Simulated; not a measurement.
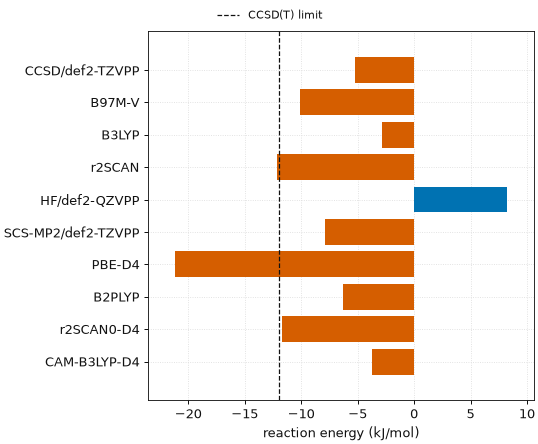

Electronic reaction energy of SiN₂H₆ (N[SiH2]N) + H₂S₂ (SS) → SiNH₅S₂ (N[SiH2]SS) + NH₃ (N) (SMILES in brackets) at several levels (functionals in def2-TZVPP unless a basis is named), isolated molecules at PBE0-D4 triple-zeta geometries, minima by their frequencies, no zero-point or thermal terms. The line is frozen-core CCSD(T) at the basis limit (MP2 extrapolated from triple and quadruple zeta, plus CCSD(T) less MP2 in a smaller set). B2PLYP holds a correlation term that converges slowly with the basis, so part of the distance to the limit is basis error. No dispersion term is added to B3LYP, r2SCAN and B2PLYP. The distance of CCSD/def2-TZVPP and SCS-MP2/def2-TZVPP to the limit includes basis error.

Question: Which level comes closest to the line (CCSD(T) limit), and which misses most?

Answer: Closest r2SCAN (−12.1 kJ/mol), against −12.0 kJ/mol; farthest HF/def2-QZVPP (8.3 kJ/mol).

Question: Give the values.

Answer:
```tsv
level	kJ/mol	less CCSD(T) limit
CCSD/def2-TZVPP	−5.2	6.8
B97M-V	−10.1	1.9
B3LYP	−2.9	9.1
r2SCAN	−12.1	−0.2
HF/def2-QZVPP	8.3	20.3
SCS-MP2/def2-TZVPP	−7.9	4.1
PBE-D4	−21.2	−9.2
B2PLYP	−6.3	5.7
r2SCAN0-D4	−11.7	0.3
CAM-B3LYP-D4	−3.7	8.2
CCSD(T) limit	−12.0	0.0
```

Known limits of this run: one conformer of each flexible molecule.
